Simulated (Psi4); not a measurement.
# One shape, several levels: CH3BI (SMILES C[B]I)

Wanted: a comparison of 5 runs (UHF/def2-SVP, UX3LYP-D3(BJ)/3-21G, UO3LYP/def2-SVP, UB97-3c/def2-mTZVP) of CH3BI. 

The results are computed with Psi4 1.11.

2 further runs of the same task are left out: 1 that didn't finish, 1 set aside as unsound or not needed.

## Step 1: The system as given

The species is CH3BI (6 atoms), meant as a doublet with charge 0. SMILES: `C[B]I`. The coordinates come from a PBE0-D4/def2-TZVP relaxation.

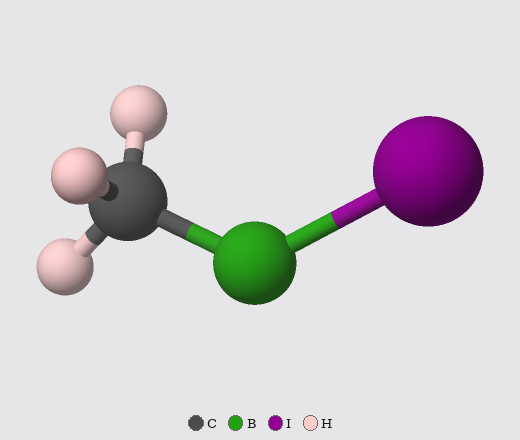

The structure, seen from a chosen angle (carbon dark grey, boron green, iodine purple, hydrogen pink).

## Step 2: The energy at UHF/def2-SVP (core potential) (run 1)

Contents of run.py:

```python
import psi4

psi4.set_memory('1600 MB')
psi4.set_num_threads(1)
psi4.core.set_output_file('ch3bi.out', False)

geom = psi4.geometry("""
0 2
C     -0.352500     0.347900    -0.326400
B      0.116300    -1.039600     0.152300
I      1.780800    -1.479700     1.356800
H     -1.008500     0.739900     0.464400
H      0.460100     1.068800    -0.456500
H     -0.954000     0.298800    -1.236900
symmetry c1
no_reorient
no_com
""")

psi4.set_options({
    'basis': 'def2-SVP',
    'reference': 'uhf',
    'puream': True,
    'e_convergence': 1e-09,
    'd_convergence': 1e-08,
    'scf_type': 'pk',
    'maxiter': 200,
})

energy_value, wavefunction = psi4.energy("scf", return_wfn=True)
print('E =', round(energy_value, 9))
```

Started as:

```sh
$ python run.py
```

ch3bi.out:

```text
[...]
    !!!  WARNING: ECP capability is in beta. Please check occupations closely.  !!!
[...]
  Running in c1 symmetry.
[...]
  Nuclear repulsion =   89.919822620756705
[...]
  Multiplicity = 2
[...]
  Nalpha       = 20
  Nbeta        = 19
[...]
    Number of basis functions: 69
[...]
   @UHF iter   1:  -360.73272394773011   -3.81855e+00   6.29171e-03 DIIS/ADIIS
[...]
   @UHF iter  16:  -360.87375944135300   -1.51203e-11   9.34013e-09 DIIS
[...]
   @S^2 Observed:                7.556096711E-01
[...]
    Orbital Energies [Eh]
    ---------------------
    Alpha Occupied:
       1A    -11.230472     2A     -7.733700     3A     -7.681643
       4A     -5.587516     5A     -5.580156     6A     -5.578810
       7A     -2.282960     8A     -2.279641     9A     -2.278123
      10A     -2.270910    11A     -2.270838    12A     -0.976744
      13A     -0.908027    14A     -0.624861    15A     -0.587356
      16A     -0.572147    17A     -0.491496    18A     -0.400865
      19A     -0.385089    20A     -0.317505
    Alpha Virtual:
      21A      0.063215    22A      0.175434    23A      0.175973
      24A      0.242099    25A      0.254360    26A      0.314639
[...]
  @UHF Final Energy:  -360.87375944135300
   => Energetics <=
    Nuclear Repulsion Energy =             89.9198226207567046
    One-Electron Energy =                -781.9770200861814828
    Two-Electron Energy =                 331.1834380240717906
    Total Energy =                       -360.8737594413530019
  UHF NO Occupations:
  HONO-2 :   18  A 1.9995007
  HONO-1 :   19  A 1.9984954
[...]
 Multipole Moments:
 ------------------------------------------------------------------------------------
     Multipole            Electronic (a.u.)      Nuclear  (a.u.)        Total (a.u.)
 ------------------------------------------------------------------------------------
 L = 1.  Multiply by 2.5417464519 to convert [e a0] to [Debye]
 Dipole X            :        -78.7168471           78.3935876           -0.3232595
 Dipole Y            :         72.2959497          -71.8012780            0.4946718
 Dipole Z            :        -59.7668503           59.5152236           -0.2516267
 Magnitude           :                                                    0.6422717
[...]
```

On the terminal:

```text
E = -360.873759441
```

Run time: 2.4 s. Hardware: 1 thread of Intel Xeon Platinum 8488C (Sapphire Rapids), shared host; peak memory 0.24 GiB.

## Step 3: A single-point energy at UX3LYP-D3(BJ)/3-21G (DKH3) (run 2)

Contents of ch3bi.xyz:

```xyz
6
CH3BI
C     -0.352500     0.347900    -0.326400
B      0.116300    -1.039600     0.152300
I      1.780800    -1.479700     1.356800
H     -1.008500     0.739900     0.464400
H      0.460100     1.068800    -0.456500
H     -0.954000     0.298800    -1.236900
```

Contents of ch3bi.py:

```python
import psi4

psi4.set_memory(1600000000)
psi4.set_num_threads(1)
psi4.core.set_output_file('run.log', False)

with open('ch3bi.xyz') as f:
    atoms = ''.join(f.readlines()[2:])
mol = psi4.geometry('0 2\n' + atoms + '')

psi4.set_options({
    'basis': '3-21G',
    'reference': 'uks',
    'scf_type': 'pk',
    'relativistic': 'dkh',
    'dkh_order': 3,
})

E = psi4.energy('x3lyp-d3bj2b')
print('E =', round(E, 9))
```

Started as:

```sh
$ python ch3bi.py
```

run.log:

```text
[...]
  Running in c1 symmetry.
[...]
  Nuclear repulsion =  164.276900597268138
[...]
  Multiplicity = 2
[...]
  Nalpha       = 34
  Nbeta        = 33
[...]
    Number of basis functions: 57
[...]
   @UKS iter   1: -7082.89587604334884   -3.55131e+00   1.19959e-02 DIIS/ADIIS
[...]
   @UKS iter   8: -7083.08211310441584   -1.04210e-07   8.57512e-07 DIIS
[...]
   @S^2 Observed:                7.519282325E-01
[...]
    Orbital Energies [Eh]
    ---------------------
    Alpha Occupied:
       1A   -1186.237008     2A   -185.325394     3A   -168.780908
       4A   -168.779870     5A   -168.779658     6A    -37.838698
       7A    -31.859851     8A    -31.856928     9A    -31.856073
      10A    -22.902329    11A    -22.901357    12A    -22.900849
      13A    -22.898717    14A    -22.898681    15A    -10.144990
      16A     -6.790496    17A     -6.768902    18A     -4.811789
      19A     -4.802641    20A     -4.800123    21A     -2.016304
      22A     -2.013040    23A     -2.010905    24A     -2.003026
      25A     -2.002911    26A     -0.738287    27A     -0.700965
      28A     -0.459138    29A     -0.430576    30A     -0.424036
      31A     -0.357790    32A     -0.283772    33A     -0.281601
      34A     -0.187626
[...]
  @UKS Final Energy: -7083.08211310441584
   => Energetics <=
    Nuclear Repulsion Energy =            164.2769005972681384
    One-Electron Energy =              -10035.9920239961538755
    Two-Electron Energy =                2936.6585634206990107
    DFT Exchange-Correlation Energy =    -148.0170241059954037
    Empirical Dispersion Energy =          -0.0085290202345228
    VV10 Nonlocal Energy =                  0.0000000000000000
    Total Energy =                      -7083.0821131044167487
[...]
 Multipole Moments:
 ------------------------------------------------------------------------------------
     Multipole            Electronic (a.u.)      Nuclear  (a.u.)        Total (a.u.)
 ------------------------------------------------------------------------------------
 L = 1.  Multiply by 2.5417464519 to convert [e a0] to [Debye]
 Dipole X            :         10.6135111          -10.7755347           -0.1620236
 Dipole Y            :         -9.0657848            9.6221984            0.5564136
 Dipole Z            :          8.2335461           -8.3588060           -0.1252599
 Magnitude           :                                                    0.5929062
[...]
```

On the terminal:

```text
E = -7083.082113104
```

Run time: 6 s. Hardware: 1 thread of Intel Xeon Platinum 8488C (Sapphire Rapids), shared host; peak memory 0.37 GiB.

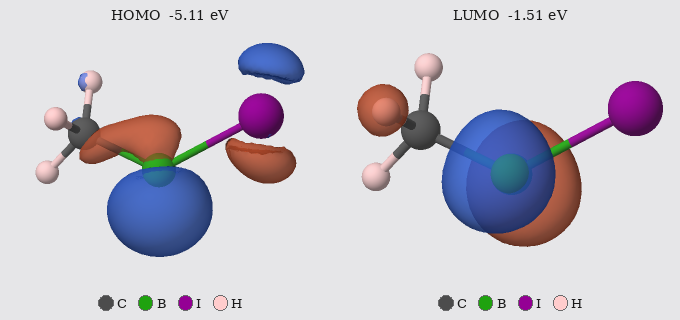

Frontier orbitals of this run (spin up), surfaces at ±0.2 Å^-3/2.

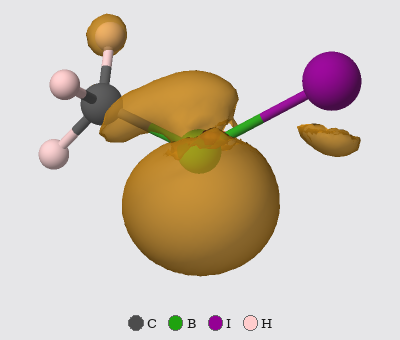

Spin density, surfaces at ±0.03 e/Å³.

Runs 3 to 4 aren't shown in full; the table further down has their settings and results.

## Step 4: A single-point energy at UB97-3c/def2-mTZVP (density fitting, core potential, Cartesian functions) (run 5)

Contents of ch3bi.inp:

```
memory 1600 mb

molecule m {
  0 2
  C
  B 1 R2
  I 2 R3 1 A3
  H 1 R4 2 A4 3 D4
  H 1 R5 4 A5 2 D5
  H 1 R6 5 A6 4 D6

  R2 = 1.540806
  R3 = 2.101206
  A3 = 127.4254
  R4 = 1.099711
  A4 = 106.20502
  D4 = -87.39825
  R5 = 1.094048
  A5 = 107.07933
  D5 = -121.99018
  R6 = 1.092348
  A6 = 109.84586
  D6 = 115.46883
}

set {
  reference uks
  scf_type  disk_df
  puream    false
}

e, wfn = energy('b97-3c', return_wfn=True)
```

Started as:

```sh
$ psi4 ch3bi.inp ch3bi.out -n 1
```

ch3bi.out:

```text
[...]
    !!!  WARNING: ECP capability is in beta. Please check occupations closely.  !!!
[...]
  Running in c1 symmetry.
[...]
  Nuclear repulsion =   89.919834269956453
[...]
  Multiplicity = 2
[...]
  Nalpha       = 20
  Nbeta        = 19
[...]
    Number of basis functions: 88
[...]
   @DF-UKS iter   1:  -361.92423709499411   -1.81602e+00   1.46852e-02 DIIS/ADIIS
[...]
   @DF-UKS iter  11:  -362.76518370055010   -3.03302e-08   7.29373e-07 DIIS
[...]
   @S^2 Observed:                7.546114887E-01
[...]
    Orbital Energies [Eh]
    ---------------------
    Alpha Occupied:
       1A     -9.897664     2A     -6.670624     3A     -6.583005
       4A     -4.730143     5A     -4.722753     6A     -4.720106
       7A     -1.851729     8A     -1.849363     9A     -1.847272
      10A     -1.840927    11A     -1.840798    12A     -0.673816
      13A     -0.647505    14A     -0.415657    15A     -0.385782
      16A     -0.381322    17A     -0.323093    18A     -0.259647
      19A     -0.254213    20A     -0.160243
    Alpha Virtual:
      21A     -0.095075    22A     -0.003796    23A      0.022990
      24A      0.064473    25A      0.081174    26A      0.087742
[...]
  @DF-UKS Final Energy:  -362.76518370055010
   => Energetics <=
    Nuclear Repulsion Energy =             89.9198342699564535
    One-Electron Energy =                -782.2968560314226352
    Two-Electron Energy =                 362.8321678414436633
    DFT Exchange-Correlation Energy =     -33.1981659225390047
    Empirical Dispersion Energy =          -0.0221638579886113
    VV10 Nonlocal Energy =                  0.0000000000000000
    Total Energy =                       -362.7651837005500965
[...]
 Multipole Moments:
 ------------------------------------------------------------------------------------
     Multipole            Electronic (a.u.)      Nuclear  (a.u.)        Total (a.u.)
 ------------------------------------------------------------------------------------
 L = 1.  Multiply by 2.5417464519 to convert [e a0] to [Debye]
 Dipole X            :         -0.1724162            0.2028038            0.0303876
 Dipole Y            :        -23.2689488           23.2251337           -0.0438151
 Dipole Z            :         33.9033506          -34.4584146           -0.5550640
 Magnitude           :                                                    0.5576192
[...]
```

Wall time 8.7 s (1 thread of Intel Xeon Platinum 8488C (Sapphire Rapids), shared host); peak memory 0.52 GiB.

## Step 5: Overview of the runs

```
run                                                                      level  core potential  Cartesian functions   energy (Eh)  dipole moment (D)  HOMO energy (eV)  LUMO energy (eV)  wall time
  1                                              UHF/def2-SVP (core potential)            def2                   no   -360.873759               1.63             -8.64              1.72      2.4 s
  2                                                 UX3LYP-D3(BJ)/3-21G (DKH3)            none                  yes  -7083.082113               1.51             -5.11             -1.51        6 s
  3                                           UO3LYP/def2-SVP (core potential)            def2                   no   -362.641501               1.44             -4.79             -2.06      6.3 s
  4                       UB97-3c/def2-mTZVP (density fitting, core potential)            def2                   no   -362.763617               1.42             -4.36             -2.93       11 s
  5  UB97-3c/def2-mTZVP (density fitting, core potential, Cartesian functions)            def2                  yes   -362.765184               1.42             -4.36             -2.94      8.7 s
```

## Step 6: Results

| quantity | value |
| --- | --- |
| run 5: total energy | -362.76518 Eh |
| run 5: dipole moment | 1.42 D |
| run 5: HOMO energy (highest over α and β) | -4.36 eV |
| run 5: LUMO energy (lowest over α and β) | -2.94 eV |
| run 5: ⟨S²⟩ | 0.755 |

The dipole moment (its size) runs from 1.42 D (UB97-3c/def2-mTZVP) to 1.63 D (UHF/def2-SVP). The two ends differ in method and basis. Totals of different functionals can't be ranked against each other. Some runs of one species differ in core potentials or relativity; totals across that change don't compare. All runs together took 35 s, the longest 11 s.
